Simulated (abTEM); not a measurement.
# High-resolution microscope picture of ZnSnAs₂ along [100]

ZnSnAs₂ in the tetragonal space group I4̄2d, a = 5.933 Å and c = 11.915 Å. Simulated picture (abTEM, multislice) for a parallel beam of 200 keV electrons through 18 Å of crystal, with a spherical aberration of −15 µm and a 35 mrad aperture. Underfocus counts as positive. On the right, the intensity at the marked columns in five pictures at separate settings of the focus.

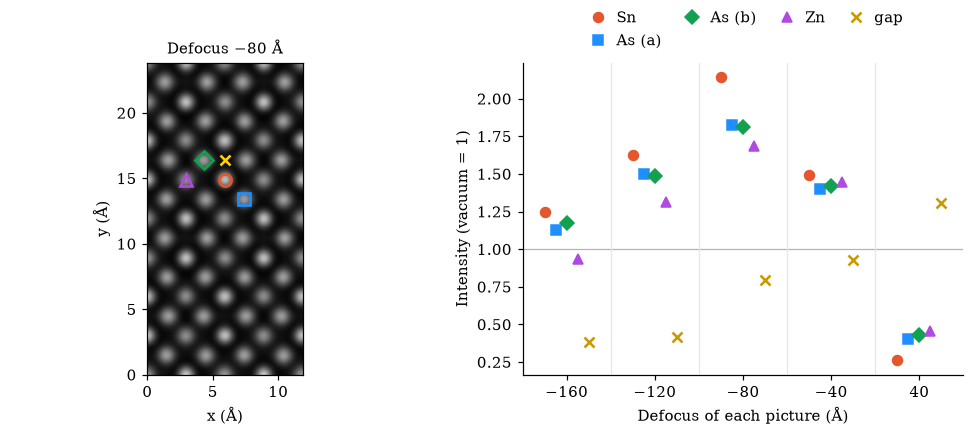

The Sn column is dark at a defocus of 40 Å (0.26 of the vacuum level) and bright at −80 Å (2.15). So a spot's brightness alone doesn't tell whether an atom sits there. In the picture shown, the darkest of these places is the gap between the columns (0.79) and the brightest the Sn column (2.15). Whether ZnSnAs₂ takes this structure at room conditions isn't tested here.

Measured cost: 12 s on 1 thread of Intel Xeon Platinum 8488C (Sapphire Rapids), shared host (abTEM, HRTEM image, ZnSnAs2).
